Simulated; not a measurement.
**Geometry relaxation of KCaPO$_{4}$ (part 1 of 3)**

The run: geometry relaxation of KCaPO$_{4}$ (28 atoms in the cell). Method and program: DFT PBE, scalar-relativistic, plane waves, PAW, no spin polarisation.

Figures and captions count atoms from 1; the log counts them from 0 in places.

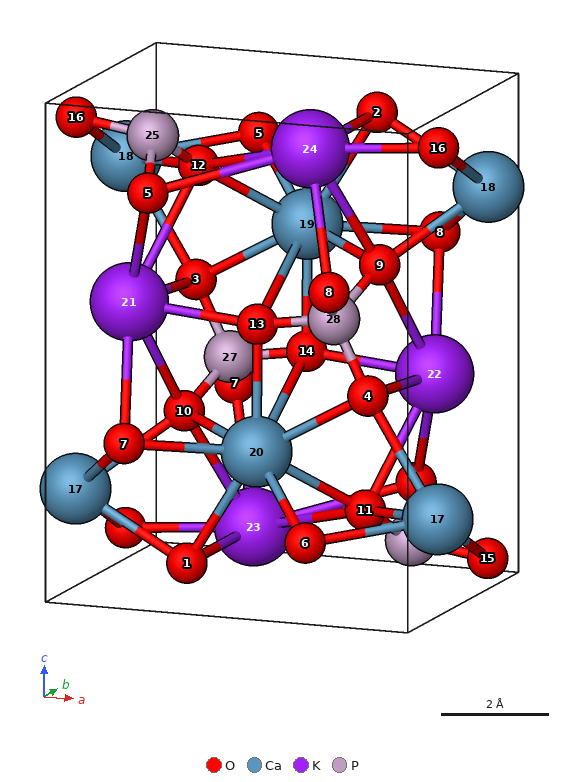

**Figure 1.** The starting structure (ball-and-stick view of the cell of the calculation, seen slightly off an axis; atoms are numbered from 1 in the order of the input). An atom can appear more than once, as a periodic image.

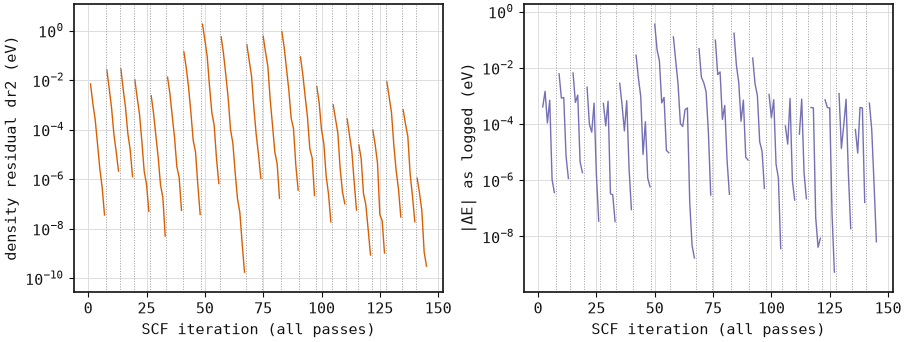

**Figure 2.** Convergence of the self-consistent field: density residual dr2 and size of the energy change against the SCF iteration. The dotted lines part the SCF passes of the relaxation: geometry steps, rejected trials and re-solves on a re-selected basis. The 21 passes take 5 to 11 iterations each, 145 in all.

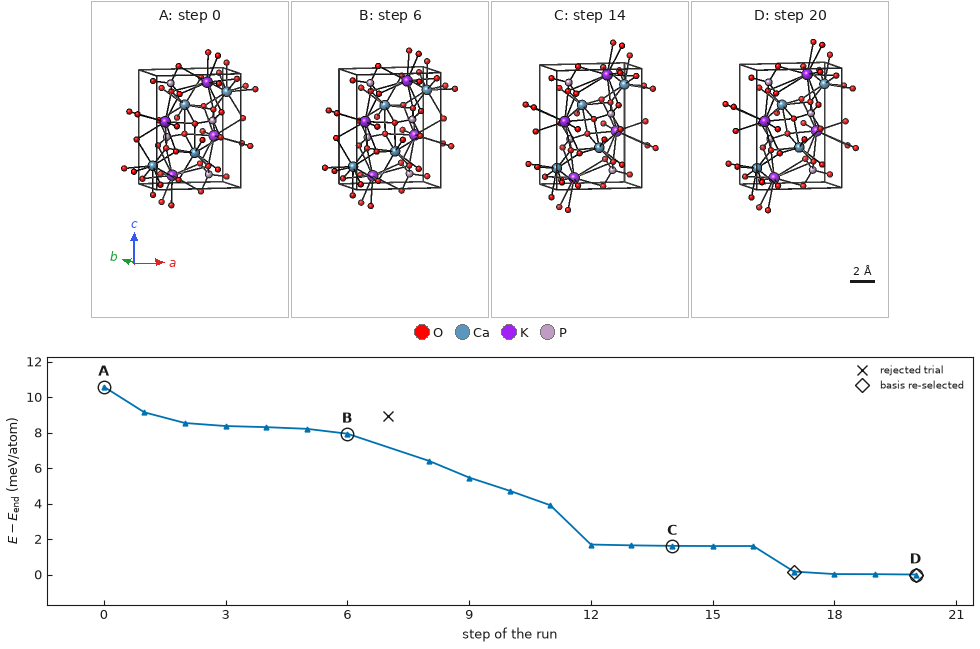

**Figure 3.** Frames of the relaxation (ball-and-stick view of the cell of the calculation, with bonded neighbours outside it, seen at an oblique angle) above the curves, on which the letters mark them (the first geometry is step 0 here and step 1 in the log).

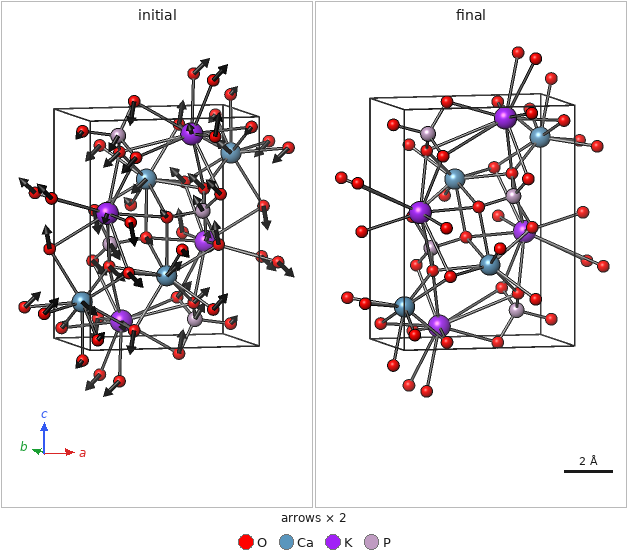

**Figure 4.** Before (left) and after (right) the relaxation, at one scale (ball-and-stick view of the cell of the calculation, with bonded neighbours outside it, seen at an oblique angle). The black arrows give the displacements (without the part carried along by the change of the cell), magnified 2 times. After 18 geometry steps the energy has fallen by 10.6 meV per atom. The largest force component goes from 0.58 to 0.008 eV/Å. Pressure: −4.77 GPa at the start and 0.05 GPa at the end. The line search rejected the trial step at point 7 (counted from 0) and went back. 1 further SCF at an unchanged geometry re-selected the plane-wave basis for the new cell. The largest moves relative to the cell, 0.53 Å, are those of O1, O2, O3 and O4. By element the largest moves are O 0.53 Å, Ca 0.46 Å, P 0.41 Å, K 0.25 Å. The drawn cell changes at constant volume: a 7.316 → 7.383 Å (+0.9 %), b 5.682 → 5.362 Å (−5.6 %), c 9.604 → 10.085 Å (+5.0 %). Distances before and after: O1–Ca20 2.662 → 3.693 Å, O10–K22 3.166 → 3.610 Å, O13–Ca19 3.144 → 2.853 Å, O1–K24 2.875 → 2.639 Å. Bonds break: O1–Ca20 (2.66 → 3.69 Å), O2–Ca19 (2.66 → 3.69 Å), O3–Ca18 (2.66 → 3.69 Å), O4–Ca17 (2.66 → 3.69 Å). Among the angles that change: Ca19–O3–K22 179.3° → 156.6°, K22–O3–P27 86.0° → 105.3°, Ca19–O8–K21 166.0° → 148.0°. The space group stays Pnma (No. 62). The energy change given includes the shifts at the re-selections in mid-walk, which come without any move. A last SCF at the same geometry on a re-selected plane-wave basis shifts the energy by next to nothing (0.0 meV per atom). (Atoms are counted from 1 in the order of the input.)

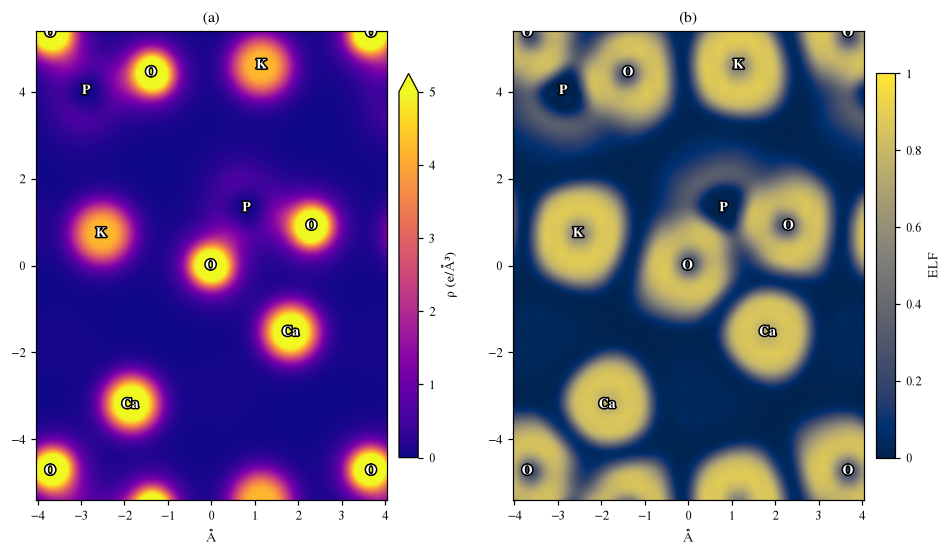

**Figure 5.** (a) valence electron density; (b) ELF on the (010) plane of the conventional cell. Atoms in the plane: O, Ca, K and P. P–O (1.56 Å): the density is about 1.7 e/Å³ at the midpoint; the ELF peaks at about 0.85 between the atoms (a shared but strongly polarised pair). Ca–O (2.39 Å): ρ at the midpoint is about 0.25 e/Å³; the ELF is about 0.10 at the midpoint (ionic bonding with no shared pair). K–O (2.54 Å): the density is about 0.17 e/Å³ at the midpoint; the ELF peaks at about 0.85 in the valence shell of O, 0.7 Å from its nucleus, and drops to about 0 between the two atoms (a largely ionic contact). Away from the nuclei the density in this plane falls to 0.009 e/Å³ at its lowest. The strong features right at Ca and K lie inside the PAW spheres (semicore, d or f shells) and say nothing about bonding. In a PAW calculation such maps are meaningful between the atoms, not at the nuclei.

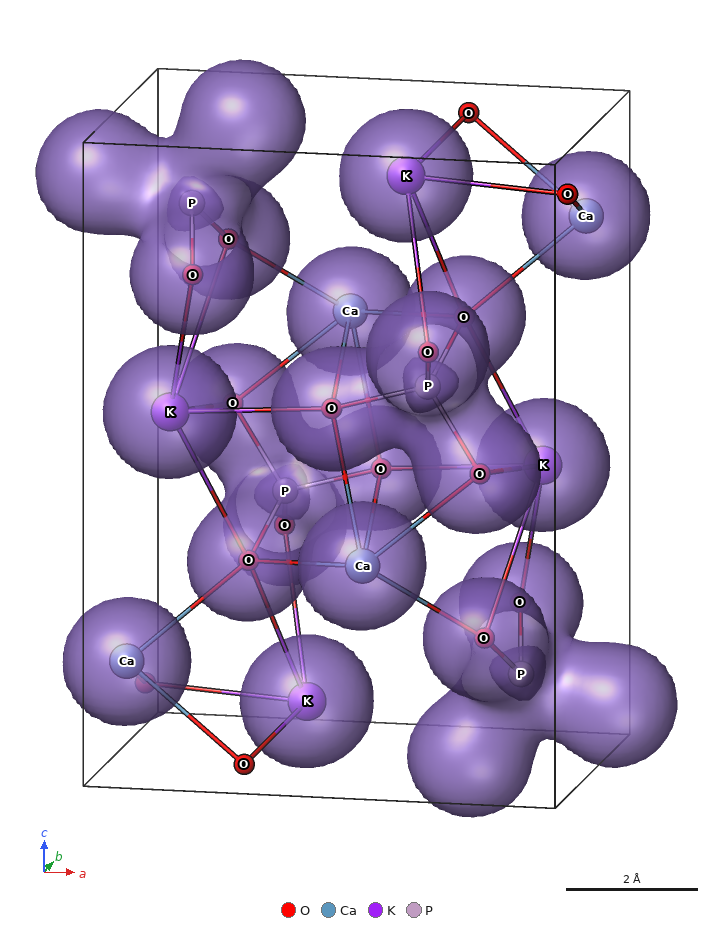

**Figure 6.** Isosurface of the valence electron density at 0.4 e/Å³ (purple), seen slightly off an axis. Sticks mark near contacts. The outline is the cell set on symmetry axes. At this value the density breaks into separate islands; it holds about 80 % of the electrons treated as valence (semicore included). It is pinched off along the Ca–O (2.39 Å), K–O (2.54 Å) and Ca–O (2.49 Å) contacts. On the grid the lowest density along these lines, outside the cores, is 1.5 e/Å³ (P–O, 1.56 Å), 0.25 e/Å³ (Ca–O, 2.39 Å), 0.17 e/Å³ (K–O, 2.54 Å) and 0.2 e/Å³ (Ca–O, 2.49 Å).

The input that produced these results follows, with the program's output.

### Input
```yaml
crystal:
  lattice:
    - [7.3158228938, 0.0, 0.0]
    - [0.0, 5.6821643874, 0.0]
    - [0.0, 0.0, 9.6041523928]
  atoms:
    - { symbol: O, position: [0.3138669245, 0.25, 0.067212569] }
    - { symbol: O, position: [0.6861330755, 0.75, 0.932787431] }
    - { symbol: O, position: [0.1861330755, 0.75, 0.567212569] }
    - { symbol: O, position: [0.8138669245, 0.25, 0.432787431] }
    - { symbol: O, position: [0.2761924414, 0.0214379856, 0.8342729078] }
    - { symbol: O, position: [0.7238075586, 0.9785620144, 0.1657270922] }
    - { symbol: O, position: [0.2238075586, 0.9785620144, 0.3342729078] }
    - { symbol: O, position: [0.7761924414, 0.0214379856, 0.6657270922] }
    - { symbol: O, position: [0.7761924414, 0.4785620144, 0.6657270922] }
    - { symbol: O, position: [0.2238075586, 0.5214379856, 0.3342729078] }
    - { symbol: O, position: [0.7238075586, 0.5214379856, 0.1657270922] }
    - { symbol: O, position: [0.2761924414, 0.4785620144, 0.8342729078] }
    - { symbol: O, position: [0.5085191022, 0.25, 0.5578029449] }
    - { symbol: O, position: [0.4914808978, 0.75, 0.4421970551] }
    - { symbol: O, position: [0.9914808978, 0.75, 0.0578029449] }
    - { symbol: O, position: [0.0085191022, 0.25, 0.9421970551] }
    - { symbol: Ca, position: [1.0063521729, 0.25, 0.1975353878] }
    - { symbol: Ca, position: [-0.0063521729, 0.75, 0.8024646122] }
    - { symbol: Ca, position: [0.4936478271, 0.75, 0.6975353878] }
    - { symbol: Ca, position: [0.5063521729, 0.25, 0.3024646122] }
    - { symbol: K, position: [0.155058782, 0.25, 0.581305482] }
    - { symbol: K, position: [0.844941218, 0.75, 0.418694518] }
    - { symbol: K, position: [0.344941218, 0.75, 0.081305482] }
    - { symbol: K, position: [0.655058782, 0.25, 0.918694518] }
    - { symbol: P, position: [0.21966721, 0.25, 0.9184356045] }
    - { symbol: P, position: [0.78033279, 0.75, 0.0815643955] }
    - { symbol: P, position: [0.28033279, 0.75, 0.4184356045] }
    - { symbol: P, position: [0.71966721, 0.25, 0.5815643955] }
basis:
  ecutwfc: 420
kpoints:
  mp_grid: { grid: [4, 4, 4] }
hamiltonian:
  xc: pbe
scf:
  occupations: { method: gaussian, width: 0.02 }
output:
  forces: true
  stress: true
  eigenvalues: true
  write_density: true
  write_potential: true
  elf: true
  volumetric_format: npy
relax:
  adjacent_minimum: "off"
  f_tol: 0.01
  max_steps: 30
  cell: { stress_tol: 0.1, fix: [volume] }
```

Run as:
```bash
dft run input.yaml --threads 8 --pin off --max-ram 22528MiB --backend cpu --events-out ev --progress --plain --runs-dir out
```

### Log
```
Engine: dft, x86_64-unknown-linux-gnu
Pseudopotentials: kind: paw
Pseudopotential: O, paw, valence charge 6, recommended cutoff 420 eV (normal), O.paw
Pseudopotential: Ca, paw, valence charge 10, recommended cutoff 420 eV (normal), Ca.paw
Pseudopotential: K, paw, valence charge 9, recommended cutoff 420 eV (normal), K.paw
Pseudopotential: P, paw, valence charge 5, recommended cutoff 420 eV (normal), P.paw
Functional definition: PBE
  parameter kappa = 0.804
  parameter beta = 0.06672455060314922
  exchange = pbe_x(kappa = kappa, mu = beta*pi^2/3)
  correlation = pbe_c(beta = beta)
Crystal: 28 atoms, lattice volume = 399.242 Å³
Basis set: ecut = 420 eV, 7823 PW (Γ), exchange–correlation on 100×80×144 points (8 copies of the dense FFT grid, shifted against one another)
Bands: 124, of which v1, the nominal top of the filled ones, is band 96 counted from 1 (95 counted from 0)
Symmetry: 8 space group operations
Space group: Pnma (ITA 62), of the structure as read, at distance tolerance 7.4e-5 Å
k-points: 27 of 64
Non-local potential: O, projectors of the file, l = 0: 2, l = 1: 2, l = 2: 1
Non-local potential: Ca, projectors of the file, l = 0: 3, l = 1: 2, l = 2: 2
Non-local potential: K, projectors of the file, l = 0: 3, l = 1: 2, l = 2: 2
Non-local potential: P, projectors of the file, l = 0: 2, l = 1: 2, l = 2: 2
PAW form: soft (Blöchl's): semilocal exchange-correlation on the pseudo side does not see the compensation charge
PAW one-centre angular grid: O, 110 points (default); XC on 64 Gauss nodes
PAW one-centre angular grid: Ca, 110 points (default); XC on 64 Gauss nodes
PAW one-centre angular grid: K, 110 points (default); XC on 64 Gauss nodes
PAW one-centre angular grid: P, 110 points (default); XC on 64 Gauss nodes
Initial density: superposition of atomic densities (neutral atoms: chi_scale 0, normalization atom), corrected by the library's trained network
Initial wavefunctions: pseudopotential atomic-orbital guess
Functional: x = pbe(κ = 0.804, μ = 0.2195149727645171), c = pbe(β = 0.06672455060314922)
SCF iter   1: F=—  HF=-25553.847632 eV  |F-HF|=—  |Δ(HF+E_count)|=         —  Δρ=1.24e-3  dr2=6.99e-3  ethr=1.77e-3  ⟨swp⟩=11.5  Hψ=21201  notcnv=0  defer=131
preconditioner: auto → Resta (q_TF=auto, 2.415 Å⁻¹)  ε∞=3.4  [insulator: Δε(μ)=4.812 eV  Ē_g=15.917 eV  σ=0.020 eV  W_gap=1.00  n_scr=94 (ndim 8)  ℏωp=24.7 eV  f_vac=0.019  D(μ)=0.00/eV (n_scr^D=0)  ε∞_Penn≈3.4]
SCF iter   2: F=—  HF=-25553.847229 eV  |F-HF|=—  |Δ(HF+E_count)|=   4.03e-4  Δρ=6.14e-4  dr2=1.12e-3  ethr=3.64e-6  ⟨swp⟩=3.3  Hψ=7413  notcnv=0  defer=538
SCF iter   3: F=—  HF=-25553.848676 eV  |F-HF|=—  |Δ(HF+E_count)|=   1.45e-3  Δρ=2.67e-4  dr2=2.53e-4  ethr=5.84e-7  ⟨swp⟩=2.4  Hψ=5058  notcnv=0  defer=538
SCF iter   4: F=—  HF=-25553.848784 eV  |F-HF|=—  |Δ(HF+E_count)|=   1.08e-4  Δρ=9.54e-5  dr2=2.59e-5  ethr=1.32e-7  ⟨swp⟩=2.6  Hψ=4339  notcnv=0  defer=538
SCF iter   5: F=—  HF=-25553.848091 eV  |F-HF|=—  |Δ(HF+E_count)|=   6.93e-4  Δρ=2.94e-5  dr2=2.53e-6  ethr=1.35e-8  ⟨swp⟩=3.0  Hψ=5738  notcnv=0  defer=538
SCF iter   6: F=—  HF=-25553.848092 eV  |F-HF|=—  |Δ(HF+E_count)|=   1.05e-6  Δρ=1.35e-5  dr2=4.46e-7  ethr=1.32e-9  ⟨swp⟩=2.6  Hψ=4963  notcnv=0  defer=538
SCF iter   7: F=-25553.848092 eV  HF=-25553.848092 eV  |F-HF|=5.58e-8  |Δ(HF+E_count)|=   3.58e-7  Δρ=3.57e-6  dr2=3.53e-8  ethr=5.21e-11  ⟨swp⟩=25.3  Hψ=30519  notcnv=0
SCF 1 converged in 7 iterations: F = -25553.848092 eV  dr2 = 3.53e-8
  greatest PAW one-centre occupation: 0.995 electrons in one spin orbital (limit 2), on the Ca atom at site 19 (counted from 0), in its partial waves of l = 0
relax step   1: F+E_penalty+E_count = -25553.84809242 eV  Δ(F+E_penalty+E_count) = +0.000e0 eV  max|allowed force component| = 5.848e-1 eV/Å  Δτ_max = 0.0000 Å  P = -4.770 GPa  Ω = 399.242 Å³  fix = [volume]  reactions: volume -4.770 GPa  (7 SCF iters, dr2 threshold 1.00e-7 eV, accepted)
Initial density: handed on by an earlier stage of this run
Initial wavefunctions: those handed on with the density
iter 1 solved again at ethr=1.26e-5 eV; its pass at ethr=3.10e-3 eV (dr2=2.42e-2 eV) is discarded
```

Run time: the PBE fixed-volume relaxation behind this (28 atoms in its input) took 3.6 min (wall time) on 8 threads of Intel Xeon 6975P-C (Granite Rapids), with a peak memory of 2.8 GiB. The host was shared, so the time is rough. The program was a development build.
